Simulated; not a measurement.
```yaml
atoms:
  - { symbol: Si, position_ang: [-0.0370, 0.0194, -0.0252] }
  - { symbol: O, position_ang: [0.0134, -0.0946, 1.6282] }
  - { symbol: H, position_ang: [-0.8129, -0.1107, 2.1028] }
  - { symbol: H, position_ang: [1.3855, 0.0143, -0.4078] }
  - { symbol: N, position_ang: [-0.8198, 1.4077, -0.6484] }
  - { symbol: H, position_ang: [-1.7759, 1.3968, -0.9576] }
  - { symbol: H, position_ang: [-0.4665, 2.3428, -0.5392] }
  - { symbol: H, position_ang: [-0.7785, -1.1276, -0.5996] }
```

All numbers below come from RKS BHLYP/def2-SVP.

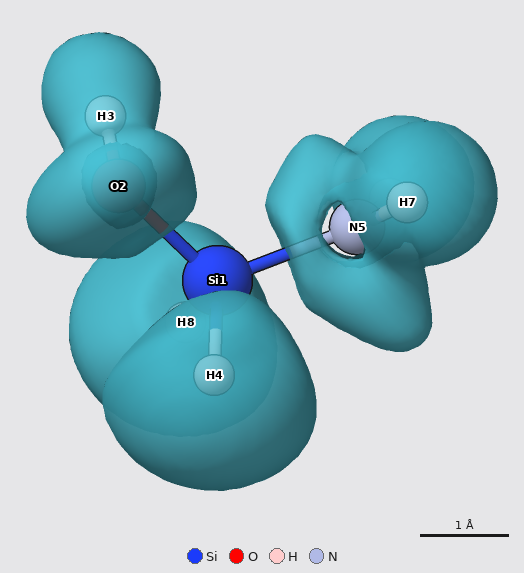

H₅NOSi. Isosurface of the electron localisation function at 0.75 (cyan), seen across its widest extent. Only the valence region is drawn (cores and ρ < 0.01 e/Å³ removed).

### Describe the localisation domains.

At this value the surface marks out two regions around hydrogen nuclei, one joined region spread over several atoms (H, N), in which their bonds and any lone pairs are merged and one joined region spread over several atoms (H, O), in which their bonds and any lone pairs are merged.

Values along some short contacts:
Si–O (1.66 Å): the ELF peaks at about 0.90 between the atoms: a polar covalent bond. Si–N (1.71 Å): the ELF peaks at about 0.95 between the atoms (a polar covalent bond).

The BHLYP/def2-SVP relaxation behind this (8 atoms in its input) took 16 s (wall time) on 2 threads of Intel Xeon Platinum 8259CL (Skylake/Cascade Lake), with a peak memory of 0.16 GiB. The command was `dft run input.yaml --threads 2 --pin off --max-ram 3072MiB --backend cpu --events-out ev --progress --plain --runs-dir out`. The host was shared, so the time is rough. The program was a development build.
